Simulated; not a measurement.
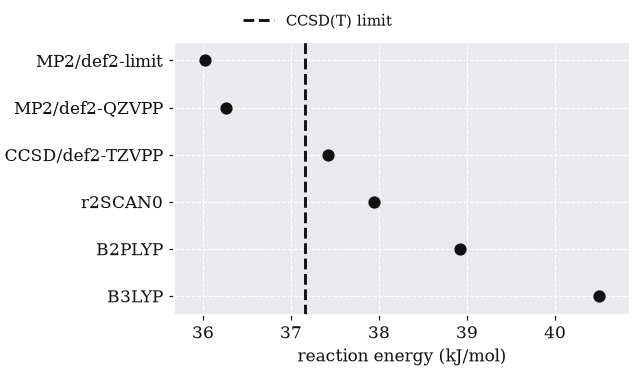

Electronic reaction energy of SiNH₂F₃ (N[Si](F)(F)F) + H₂O (O) → SiNH₃OF₂ (N[Si](O)(F)F) + HF (F) (SMILES in brackets) at several levels (functionals in def2-TZVPP unless a basis is named), isolated molecules at PBE0-D4 triple-zeta geometries, minima by their frequencies, no zero-point or thermal terms. The line is frozen-core CCSD(T) at the basis limit (MP2 extrapolated from triple and quadruple zeta, plus CCSD(T) less MP2 in a smaller set). B2PLYP holds a correlation term that converges slowly with the basis, so part of the distance to the limit is basis error. No dispersion term is added to B2PLYP. The distance of MP2/def2-QZVPP and CCSD/def2-TZVPP to the limit includes basis error.

Q: Which level comes closest to the line (CCSD(T) limit), and which misses most?

A: Closest CCSD/def2-TZVPP (37.4 kJ/mol), against 37.2 kJ/mol; farthest B3LYP (40.5 kJ/mol).

Q: What do zero-point energy and temperature add?

A: Zero-point change −0.4 kJ/mol; at 298.15 K and 1 bar the CCSD(T) limit plus thermal terms gives an enthalpy of reaction of 36.1 and a free energy of 40.8 kJ/mol (harmonic PBE0-D4 modes, ideal gas).
